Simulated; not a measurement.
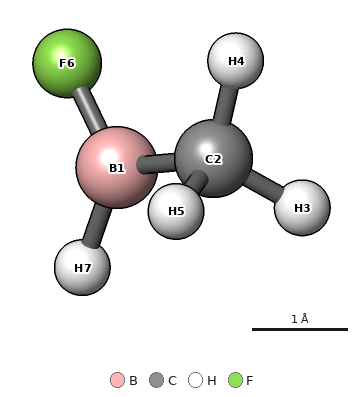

*The starting structure (ball-and-stick view, seen at a tilt; atoms are numbered from 1 in the order of the input).*

Bond lengths as drawn: B–C 1.56 Å, B–F 1.33 Å, B–H 1.21 Å and C–H 1.10 Å.

## Molecular dynamics, with input and output: CH4BF (part 1 of 4)

CH4BF, computed with RKS PBE0-D4/def2-SVP.

It belongs to a series of runs on one base structure; here: dynamics from the start. Figures and captions count atoms from 1; the log counts them from 0 in places.

Input
```yaml
crystal:
  periodic: [false, false, false]
  atoms:
    - { symbol: B, position_ang: [0.002047, 0.012592, 0.027056] }
    - { symbol: C, position_ang: [0.024771, -0.011553, 1.584365] }
    - { symbol: H, position_ang: [-0.850154, -0.571257, 1.958323] }
    - { symbol: H, position_ang: [0.940973, -0.44284, 2.011911] }
    - { symbol: H, position_ang: [-0.10382, 1.016343, 1.966646] }
    - { symbol: F, position_ang: [1.033002, -0.441478, -0.673098] }
    - { symbol: H, position_ang: [-0.934218, 0.438194, -0.618703] }
basis:
  gaussian: { orbitals: def2-SVP }
hamiltonian:
  xc: pbe0
  dispersion: d4
md:
  timestep: 0.5
  n_steps: 250
  ensemble: nvt_langevin
  temperature: 700.0
  initial_velocities: maxwell_boltzmann
  seed: 459509
  friction: 0.005
```

Machine: 1 thread of Arm Neoverse V2, 24 GiB of memory available, shared host.

Run as:
```bash
dft run input.yaml --threads 1 --pin off --max-ram 2048MiB --backend cpu --events-out ev --progress --plain --runs-dir out
```

Output
```
Engine: dft, aarch64-unknown-linux-gnu
Functional definition: PBE0
  parameter a = 0.25
  parameter kappa = 0.804
  parameter beta = 0.06672455060314922
  exchange = (1 - a)*pbe_x(kappa = kappa, mu = beta*pi^2/3) + a*exact_x
  correlation = pbe_c(beta = beta)
686 factors; integrals over basis functions are off by at most 3.7e-4 eV
mean field evaluation 1: about -4484.6435 eV, gradient 4.2e1 eV
mean field evaluation 2: about -4484.1741 eV, gradient 4.4e1 eV
mean field evaluation 4: about -4488.5228 eV, gradient 1.8e0 eV
mean field evaluation 8: about -4488.5261 eV, gradient 4.0e-2 eV
mean field -4488.52610627 eV, -164.9502919731 hartree, gradient 2.7e-5 eV, S^2 0.000000; 0 other end points of the search recorded, 0 dependent functions left out
the calculation of the forces begins
reference -4488.52612804 eV, -164.9502927731 hartree; 12, 12 occupied and 50, 50 virtual orbitals, 686 factors
md step     0: t =     0.00 fs  T =   600.0 K  F+E_penalty+E_count = -4488.58247456 eV  E_kin = 0.542892 eV  (23 SCF iters)
these checks for a lower state are left out or cut short: starts, cluster_reference, orbital_swaps, neighbouring_geometries, increment
686 factors; integrals over basis functions are off by at most 3.8e-4 eV
mean field evaluation 16: about -4488.5081 eV, gradient 4.4e-3 eV
mean field -4488.50510056 eV, -164.9495200274 hartree, gradient 3.0e-5 eV, S^2 0.000000; 0 other end points of the search recorded, 0 dependent functions left out
the calculation of the forces begins
reference -4488.50512236 eV, -164.9495208287 hartree; 12, 12 occupied and 50, 50 virtual orbitals, 686 factors
md step     1: t =     0.50 fs  T =   598.9 K  F+E_penalty+E_count = -4488.56156763 eV  E_kin = 0.541869 eV  (23 SCF iters, 3 dispersion substeps)
[... from here on the SCF iterations and repeated set-up lines of each step are left out, up to the last step ...]
md step     2: t =     1.00 fs  T =   555.2 K  F+E_penalty+E_count = -4488.50627317 eV  E_kin = 0.502345 eV  (23 SCF iters, 3 dispersion substeps)
md step     3: t =     1.50 fs  T =   456.3 K  F+E_penalty+E_count = -4488.43239968 eV  E_kin = 0.412827 eV  (23 SCF iters, 3 dispersion substeps)
md step     4: t =     2.00 fs  T =   369.1 K  F+E_penalty+E_count = -4488.35730789 eV  E_kin = 0.333996 eV  (22 SCF iters, 3 dispersion substeps)
md step     5: t =     2.50 fs  T =   282.4 K  F+E_penalty+E_count = -4488.29422169 eV  E_kin = 0.255488 eV  (24 SCF iters, 3 dispersion substeps)
md step     6: t =     3.00 fs  T =   231.4 K  F+E_penalty+E_count = -4488.25087112 eV  E_kin = 0.209391 eV  (24 SCF iters, 3 dispersion substeps)
md step     7: t =     3.50 fs  T =   221.3 K  F+E_penalty+E_count = -4488.23105487 eV  E_kin = 0.200275 eV  (24 SCF iters, 3 dispersion substeps)
md step     8: t =     4.00 fs  T =   220.8 K  F+E_penalty+E_count = -4488.23297032 eV  E_kin = 0.199746 eV  (24 SCF iters, 3 dispersion substeps)
md step     9: t =     4.50 fs  T =   224.8 K  F+E_penalty+E_count = -4488.25360352 eV  E_kin = 0.203402 eV  (24 SCF iters, 3 dispersion substeps)
md step    10: t =     5.00 fs  T =   270.9 K  F+E_penalty+E_count = -4488.28511039 eV  E_kin = 0.245133 eV  (24 SCF iters, 3 dispersion substeps)
md step    11: t =     5.50 fs  T =   316.6 K  F+E_penalty+E_count = -4488.31402000 eV  E_kin = 0.286452 eV  (23 SCF iters, 3 dispersion substeps)
md step    12: t =     6.00 fs  T =   314.5 K  F+E_penalty+E_count = -4488.32912341 eV  E_kin = 0.284594 eV  (22 SCF iters, 3 dispersion substeps)
md step    13: t =     6.50 fs  T =   300.1 K  F+E_penalty+E_count = -4488.32313537 eV  E_kin = 0.271521 eV  (22 SCF iters, 3 dispersion substeps)
md step    14: t =     7.00 fs  T =   289.3 K  F+E_penalty+E_count = -4488.29541758 eV  E_kin = 0.261728 eV  (23 SCF iters, 3 dispersion substeps)
md step    15: t =     7.50 fs  T =   244.3 K  F+E_penalty+E_count = -4488.25457650 eV  E_kin = 0.221026 eV  (23 SCF iters, 3 dispersion substeps)
md step    16: t =     8.00 fs  T =   205.6 K  F+E_penalty+E_count = -4488.21766433 eV  E_kin = 0.185996 eV  (23 SCF iters, 3 dispersion substeps)
md step    17: t =     8.50 fs  T =   203.6 K  F+E_penalty+E_count = -4488.20301550 eV  E_kin = 0.184259 eV  (23 SCF iters, 3 dispersion substeps)
md step    18: t =     9.00 fs  T =   217.2 K  F+E_penalty+E_count = -4488.21580907 eV  E_kin = 0.196527 eV  (24 SCF iters, 3 dispersion substeps)
md step    19: t =     9.50 fs  T =   246.7 K  F+E_penalty+E_count = -4488.24865267 eV  E_kin = 0.223236 eV  (23 SCF iters, 3 dispersion substeps)
md step    20: t =    10.00 fs  T =   285.7 K  F+E_penalty+E_count = -4488.29115450 eV  E_kin = 0.258541 eV  (23 SCF iters, 3 dispersion substeps)
md step    21: t =    10.50 fs  T =   346.4 K  F+E_penalty+E_count = -4488.33436526 eV  E_kin = 0.313425 eV  (23 SCF iters, 3 dispersion substeps)
md step    22: t =    11.00 fs  T =   393.2 K  F+E_penalty+E_count = -4488.37007724 eV  E_kin = 0.355758 eV  (23 SCF iters, 3 dispersion substeps)
md step    23: t =    11.50 fs  T =   396.8 K  F+E_penalty+E_count = -4488.39052105 eV  E_kin = 0.359034 eV  (23 SCF iters, 3 dispersion substeps)
md step    24: t =    12.00 fs  T =   414.7 K  F+E_penalty+E_count = -4488.39289882 eV  E_kin = 0.375251 eV  (23 SCF iters, 3 dispersion substeps)
md step    25: t =    12.50 fs  T =   360.4 K  F+E_penalty+E_count = -4488.38147554 eV  E_kin = 0.326121 eV  (23 SCF iters, 3 dispersion substeps)
md step    26: t =    13.00 fs  T =   348.6 K  F+E_penalty+E_count = -4488.36824987 eV  E_kin = 0.315381 eV  (22 SCF iters, 3 dispersion substeps)
md step    27: t =    13.50 fs  T =   321.7 K  F+E_penalty+E_count = -4488.35679080 eV  E_kin = 0.291085 eV  (23 SCF iters, 3 dispersion substeps)
md step    28: t =    14.00 fs  T =   313.4 K  F+E_penalty+E_count = -4488.35161992 eV  E_kin = 0.283529 eV  (23 SCF iters, 3 dispersion substeps)
md step    29: t =    14.50 fs  T =   319.4 K  F+E_penalty+E_count = -4488.35541187 eV  E_kin = 0.288956 eV  (22 SCF iters, 3 dispersion substeps)
md step    30: t =    15.00 fs  T =   313.3 K  F+E_penalty+E_count = -4488.36269439 eV  E_kin = 0.283477 eV  (22 SCF iters, 3 dispersion substeps)
md step    31: t =    15.50 fs  T =   331.2 K  F+E_penalty+E_count = -4488.37399190 eV  E_kin = 0.299677 eV  (23 SCF iters, 3 dispersion substeps)
md step    32: t =    16.00 fs  T =   347.1 K  F+E_penalty+E_count = -4488.38670360 eV  E_kin = 0.314032 eV  (22 SCF iters, 3 dispersion substeps)
md step    33: t =    16.50 fs  T =   339.9 K  F+E_penalty+E_count = -4488.39338144 eV  E_kin = 0.307558 eV  (23 SCF iters, 3 dispersion substeps)
md step    34: t =    17.00 fs  T =   345.0 K  F+E_penalty+E_count = -4488.38877217 eV  E_kin = 0.312190 eV  (23 SCF iters, 3 dispersion substeps)
md step    35: t =    17.50 fs  T =   360.8 K  F+E_penalty+E_count = -4488.37290348 eV  E_kin = 0.326486 eV  (22 SCF iters, 3 dispersion substeps)
md step    36: t =    18.00 fs  T =   351.5 K  F+E_penalty+E_count = -4488.35390715 eV  E_kin = 0.318005 eV  (23 SCF iters, 3 dispersion substeps)
md step    37: t =    18.50 fs  T =   353.7 K  F+E_penalty+E_count = -4488.34069756 eV  E_kin = 0.320063 eV  (22 SCF iters, 3 dispersion substeps)
md step    38: t =    19.00 fs  T =   366.0 K  F+E_penalty+E_count = -4488.33549745 eV  E_kin = 0.331209 eV  (22 SCF iters, 3 dispersion substeps)
md step    39: t =    19.50 fs  T =   393.4 K  F+E_penalty+E_count = -4488.33667681 eV  E_kin = 0.355923 eV  (23 SCF iters, 3 dispersion substeps)
md step    40: t =    20.00 fs  T =   389.3 K  F+E_penalty+E_count = -4488.33987620 eV  E_kin = 0.352271 eV  (24 SCF iters, 3 dispersion substeps)
md step    41: t =    20.50 fs  T =   419.3 K  F+E_penalty+E_count = -4488.34000411 eV  E_kin = 0.379392 eV  (23 SCF iters, 3 dispersion substeps)
md step    42: t =    21.00 fs  T =   360.6 K  F+E_penalty+E_count = -4488.33451915 eV  E_kin = 0.326315 eV  (23 SCF iters, 3 dispersion substeps)
md step    43: t =    21.50 fs  T =   350.9 K  F+E_penalty+E_count = -4488.32654646 eV  E_kin = 0.317511 eV  (22 SCF iters, 3 dispersion substeps)
md step    44: t =    22.00 fs  T =   350.4 K  F+E_penalty+E_count = -4488.31235946 eV  E_kin = 0.317047 eV  (22 SCF iters, 3 dispersion substeps)
md step    45: t =    22.50 fs  T =   340.7 K  F+E_penalty+E_count = -4488.29238807 eV  E_kin = 0.308260 eV  (24 SCF iters, 3 dispersion substeps)
md step    46: t =    23.00 fs  T =   319.0 K  F+E_penalty+E_count = -4488.27127925 eV  E_kin = 0.288594 eV  (24 SCF iters, 3 dispersion substeps)
md step    47: t =    23.50 fs  T =   302.6 K  F+E_penalty+E_count = -4488.25259204 eV  E_kin = 0.273798 eV  (24 SCF iters, 3 dispersion substeps)
md step    48: t =    24.00 fs  T =   279.6 K  F+E_penalty+E_count = -4488.24052834 eV  E_kin = 0.253023 eV  (23 SCF iters, 3 dispersion substeps)
md step    49: t =    24.50 fs  T =   248.8 K  F+E_penalty+E_count = -4488.23910171 eV  E_kin = 0.225117 eV  (24 SCF iters, 3 dispersion substeps)
md step    50: t =    25.00 fs  T =   262.7 K  F+E_penalty+E_count = -4488.24888004 eV  E_kin = 0.237659 eV  (23 SCF iters, 3 dispersion substeps)
md step    51: t =    25.50 fs  T =   280.1 K  F+E_penalty+E_count = -4488.26498830 eV  E_kin = 0.253475 eV  (24 SCF iters, 3 dispersion substeps)
md step    52: t =    26.00 fs  T =   314.7 K  F+E_penalty+E_count = -4488.28505688 eV  E_kin = 0.284770 eV  (24 SCF iters, 3 dispersion substeps)
md step    53: t =    26.50 fs  T =   341.4 K  F+E_penalty+E_count = -4488.30543586 eV  E_kin = 0.308864 eV  (24 SCF iters, 3 dispersion substeps)
md step    54: t =    27.00 fs  T =   338.5 K  F+E_penalty+E_count = -4488.32091680 eV  E_kin = 0.306293 eV  (23 SCF iters, 3 dispersion substeps)
md step    55: t =    27.50 fs  T =   377.1 K  F+E_penalty+E_count = -4488.33128558 eV  E_kin = 0.341245 eV  (22 SCF iters, 3 dispersion substeps)
md step    56: t =    28.00 fs  T =   375.3 K  F+E_penalty+E_count = -4488.33583843 eV  E_kin = 0.339546 eV  (23 SCF iters, 3 dispersion substeps)
md step    57: t =    28.50 fs  T =   376.9 K  F+E_penalty+E_count = -4488.33312524 eV  E_kin = 0.340996 eV  (22 SCF iters, 3 dispersion substeps)
md step    58: t =    29.00 fs  T =   378.9 K  F+E_penalty+E_count = -4488.32310654 eV  E_kin = 0.342811 eV  (22 SCF iters, 3 dispersion substeps)
md step    59: t =    29.50 fs  T =   365.4 K  F+E_penalty+E_count = -4488.31086275 eV  E_kin = 0.330590 eV  (23 SCF iters, 3 dispersion substeps)
md step    60: t =    30.00 fs  T =   362.6 K  F+E_penalty+E_count = -4488.30544068 eV  E_kin = 0.328064 eV  (23 SCF iters, 3 dispersion substeps)
md step    61: t =    30.50 fs  T =   362.7 K  F+E_penalty+E_count = -4488.31129159 eV  E_kin = 0.328179 eV  (23 SCF iters, 3 dispersion substeps)
md step    62: t =    31.00 fs  T =   395.2 K  F+E_penalty+E_count = -4488.32777297 eV  E_kin = 0.357618 eV  (23 SCF iters, 3 dispersion substeps)
md step    63: t =    31.50 fs  T =   421.8 K  F+E_penalty+E_count = -4488.35619555 eV  E_kin = 0.381663 eV  (22 SCF iters, 3 dispersion substeps)
md step    64: t =    32.00 fs  T =   473.1 K  F+E_penalty+E_count = -4488.39525395 eV  E_kin = 0.428086 eV  (23 SCF iters, 3 dispersion substeps)
md step    65: t =    32.50 fs  T =   476.8 K  F+E_penalty+E_count = -4488.43503314 eV  E_kin = 0.431381 eV  (23 SCF iters, 3 dispersion substeps)
md step    66: t =    33.00 fs  T =   537.5 K  F+E_penalty+E_count = -4488.46767412 eV  E_kin = 0.486336 eV  (22 SCF iters, 3 dispersion substeps)
md step    67: t =    33.50 fs  T =   580.5 K  F+E_penalty+E_count = -4488.48125527 eV  E_kin = 0.525230 eV  (23 SCF iters, 3 dispersion substeps)
md step    68: t =    34.00 fs  T =   606.5 K  F+E_penalty+E_count = -4488.46688543 eV  E_kin = 0.548787 eV  (22 SCF iters, 3 dispersion substeps)
md step    69: t =    34.50 fs  T =   591.7 K  F+E_penalty+E_count = -4488.42471955 eV  E_kin = 0.535381 eV  (23 SCF iters, 3 dispersion substeps)
md step    70: t =    35.00 fs  T =   538.2 K  F+E_penalty+E_count = -4488.36707847 eV  E_kin = 0.486987 eV  (23 SCF iters, 3 dispersion substeps)
md step    71: t =    35.50 fs  T =   443.1 K  F+E_penalty+E_count = -4488.31071789 eV  E_kin = 0.400888 eV  (22 SCF iters, 3 dispersion substeps)
md step    72: t =    36.00 fs  T =   403.5 K  F+E_penalty+E_count = -4488.26973002 eV  E_kin = 0.365139 eV  (22 SCF iters, 3 dispersion substeps)
md step    73: t =    36.50 fs  T =   382.0 K  F+E_penalty+E_count = -4488.25450124 eV  E_kin = 0.345674 eV  (23 SCF iters, 3 dispersion substeps)
md step    74: t =    37.00 fs  T =   375.6 K  F+E_penalty+E_count = -4488.26296496 eV  E_kin = 0.339877 eV  (23 SCF iters, 3 dispersion substeps)
md step    75: t =    37.50 fs  T =   397.4 K  F+E_penalty+E_count = -4488.28473841 eV  E_kin = 0.359547 eV  (24 SCF iters, 3 dispersion substeps)
md step    76: t =    38.00 fs  T =   423.5 K  F+E_penalty+E_count = -4488.31075780 eV  E_kin = 0.383229 eV  (23 SCF iters, 3 dispersion substeps)
md step    77: t =    38.50 fs  T =   425.5 K  F+E_penalty+E_count = -4488.33342156 eV  E_kin = 0.385037 eV  (23 SCF iters, 3 dispersion substeps)
md step    78: t =    39.00 fs  T =   434.3 K  F+E_penalty+E_count = -4488.34582226 eV  E_kin = 0.392972 eV  (23 SCF iters, 3 dispersion substeps)
md step    79: t =    39.50 fs  T =   408.2 K  F+E_penalty+E_count = -4488.34173338 eV  E_kin = 0.369338 eV  (23 SCF iters, 3 dispersion substeps)
md step    80: t =    40.00 fs  T =   395.6 K  F+E_penalty+E_count = -4488.31868147 eV  E_kin = 0.357937 eV  (23 SCF iters, 3 dispersion substeps)
md step    81: t =    40.50 fs  T =   381.3 K  F+E_penalty+E_count = -4488.27985673 eV  E_kin = 0.345036 eV  (23 SCF iters, 3 dispersion substeps)
md step    82: t =    41.00 fs  T =   333.2 K  F+E_penalty+E_count = -4488.23484269 eV  E_kin = 0.301484 eV  (23 SCF iters, 3 dispersion substeps)
md step    83: t =    41.50 fs  T =   316.9 K  F+E_penalty+E_count = -4488.19433993 eV  E_kin = 0.286763 eV  (24 SCF iters, 3 dispersion substeps)
md step    84: t =    42.00 fs  T =   271.1 K  F+E_penalty+E_count = -4488.16483932 eV  E_kin = 0.245275 eV  (24 SCF iters, 3 dispersion substeps)
md step    85: t =    42.50 fs  T =   267.9 K  F+E_penalty+E_count = -4488.15564120 eV  E_kin = 0.242379 eV  (24 SCF iters, 3 dispersion substeps)
md step    86: t =    43.00 fs  T =   285.4 K  F+E_penalty+E_count = -4488.17240277 eV  E_kin = 0.258198 eV  (24 SCF iters, 3 dispersion substeps)
md step    87: t =    43.50 fs  T =   341.9 K  F+E_penalty+E_count = -4488.21289209 eV  E_kin = 0.309332 eV  (23 SCF iters, 3 dispersion substeps)
md step    88: t =    44.00 fs  T =   383.8 K  F+E_penalty+E_count = -4488.26273830 eV  E_kin = 0.347225 eV  (25 SCF iters, 3 dispersion substeps)
md step    89: t =    44.50 fs  T =   449.4 K  F+E_penalty+E_count = -4488.30726927 eV  E_kin = 0.406630 eV  (25 SCF iters, 3 dispersion substeps)
md step    90: t =    45.00 fs  T =   469.0 K  F+E_penalty+E_count = -4488.33440354 eV  E_kin = 0.424381 eV  (23 SCF iters, 3 dispersion substeps)
md step    91: t =    45.50 fs  T =   446.4 K  F+E_penalty+E_count = -4488.34286472 eV  E_kin = 0.403926 eV  (25 SCF iters, 3 dispersion substeps)
md step    92: t =    46.00 fs  T =   441.0 K  F+E_penalty+E_count = -4488.33919988 eV  E_kin = 0.399030 eV  (25 SCF iters, 3 dispersion substeps)
md step    93: t =    46.50 fs  T =   423.6 K  F+E_penalty+E_count = -4488.32914345 eV  E_kin = 0.383239 eV  (23 SCF iters, 3 dispersion substeps)
md step    94: t =    47.00 fs  T =   411.3 K  F+E_penalty+E_count = -4488.31613028 eV  E_kin = 0.372109 eV  (24 SCF iters, 3 dispersion substeps)
md step    95: t =    47.50 fs  T =   385.5 K  F+E_penalty+E_count = -4488.30235046 eV  E_kin = 0.348765 eV  (22 SCF iters, 3 dispersion substeps)
md step    96: t =    48.00 fs  T =   390.7 K  F+E_penalty+E_count = -4488.29124568 eV  E_kin = 0.353521 eV  (24 SCF iters, 3 dispersion substeps)
md step    97: t =    48.50 fs  T =   384.7 K  F+E_penalty+E_count = -4488.28598447 eV  E_kin = 0.348112 eV  (23 SCF iters, 3 dispersion substeps)
md step    98: t =    49.00 fs  T =   389.1 K  F+E_penalty+E_count = -4488.28944958 eV  E_kin = 0.352052 eV  (22 SCF iters, 3 dispersion substeps)
md step    99: t =    49.50 fs  T =   419.3 K  F+E_penalty+E_count = -4488.30493470 eV  E_kin = 0.379354 eV  (23 SCF iters, 3 dispersion substeps)
md step   100: t =    50.00 fs  T =   426.0 K  F+E_penalty+E_count = -4488.32906460 eV  E_kin = 0.385452 eV  (24 SCF iters, 3 dispersion substeps)
md step   101: t =    50.50 fs  T =   465.4 K  F+E_penalty+E_count = -4488.35872413 eV  E_kin = 0.421113 eV  (23 SCF iters, 3 dispersion substeps)
md step   102: t =    51.00 fs  T =   473.8 K  F+E_penalty+E_count = -4488.39067839 eV  E_kin = 0.428737 eV  (23 SCF iters, 3 dispersion substeps)
md step   103: t =    51.50 fs  T =   519.5 K  F+E_penalty+E_count = -4488.41584117 eV  E_kin = 0.470031 eV  (23 SCF iters, 3 dispersion substeps)
md step   104: t =    52.00 fs  T =   541.5 K  F+E_penalty+E_count = -4488.42310843 eV  E_kin = 0.489928 eV  (22 SCF iters, 3 dispersion substeps)
md step   105: t =    52.50 fs  T =   498.0 K  F+E_penalty+E_count = -4488.39895026 eV  E_kin = 0.450579 eV  (23 SCF iters, 3 dispersion substeps)
md step   106: t =    53.00 fs  T =   460.0 K  F+E_penalty+E_count = -4488.33956672 eV  E_kin = 0.416192 eV  (23 SCF iters, 3 dispersion substeps)
md step   107: t =    53.50 fs  T =   386.7 K  F+E_penalty+E_count = -4488.25643000 eV  E_kin = 0.349859 eV  (23 SCF iters, 3 dispersion substeps)
md step   108: t =    54.00 fs  T =   309.8 K  F+E_penalty+E_count = -4488.18107529 eV  E_kin = 0.280322 eV  (23 SCF iters, 3 dispersion substeps)
md step   109: t =    54.50 fs  T =   296.3 K  F+E_penalty+E_count = -4488.14599024 eV  E_kin = 0.268106 eV  (24 SCF iters, 3 dispersion substeps)
md step   110: t =    55.00 fs  T =   308.4 K  F+E_penalty+E_count = -4488.15932519 eV  E_kin = 0.279088 eV  (24 SCF iters, 3 dispersion substeps)
md step   111: t =    55.50 fs  T =   337.6 K  F+E_penalty+E_count = -4488.20273171 eV  E_kin = 0.305511 eV  (23 SCF iters, 3 dispersion substeps)
md step   112: t =    56.00 fs  T =   390.3 K  F+E_penalty+E_count = -4488.24882814 eV  E_kin = 0.353147 eV  (23 SCF iters, 3 dispersion substeps)
md step   113: t =    56.50 fs  T =   454.7 K  F+E_penalty+E_count = -4488.27892651 eV  E_kin = 0.411436 eV  (23 SCF iters, 3 dispersion substeps)
md step   114: t =    57.00 fs  T =   439.7 K  F+E_penalty+E_count = -4488.28342210 eV  E_kin = 0.397879 eV  (23 SCF iters, 3 dispersion substeps)
md step   115: t =    57.50 fs  T =   445.0 K  F+E_penalty+E_count = -4488.26777887 eV  E_kin = 0.402632 eV  (22 SCF iters, 3 dispersion substeps)
md step   116: t =    58.00 fs  T =   414.5 K  F+E_penalty+E_count = -4488.24395427 eV  E_kin = 0.375046 eV  (22 SCF iters, 3 dispersion substeps)
md step   117: t =    58.50 fs  T =   393.3 K  F+E_penalty+E_count = -4488.22304007 eV  E_kin = 0.355837 eV  (23 SCF iters, 3 dispersion substeps)
md step   118: t =    59.00 fs  T =   373.6 K  F+E_penalty+E_count = -4488.21120377 eV  E_kin = 0.338001 eV  (22 SCF iters, 3 dispersion substeps)
md step   119: t =    59.50 fs  T =   359.7 K  F+E_penalty+E_count = -4488.20919835 eV  E_kin = 0.325434 eV  (24 SCF iters, 3 dispersion substeps)
md step   120: t =    60.00 fs  T =   375.7 K  F+E_penalty+E_count = -4488.21638147 eV  E_kin = 0.339929 eV  (23 SCF iters, 3 dispersion substeps)
md step   121: t =    60.50 fs  T =   398.6 K  F+E_penalty+E_count = -4488.23261533 eV  E_kin = 0.360696 eV  (22 SCF iters, 3 dispersion substeps)
md step   122: t =    61.00 fs  T =   410.1 K  F+E_penalty+E_count = -4488.25786020 eV  E_kin = 0.371096 eV  (23 SCF iters, 3 dispersion substeps)
md step   123: t =    61.50 fs  T =   465.4 K  F+E_penalty+E_count = -4488.29004202 eV  E_kin = 0.421110 eV  (24 SCF iters, 3 dispersion substeps)
```

Timing: the PBE0-D4/def2-SVP dynamics run behind this (7 atoms in its input) took 4.4 min (wall time) on one thread of Arm Neoverse V2. The machine was shared, and the program was a development build.
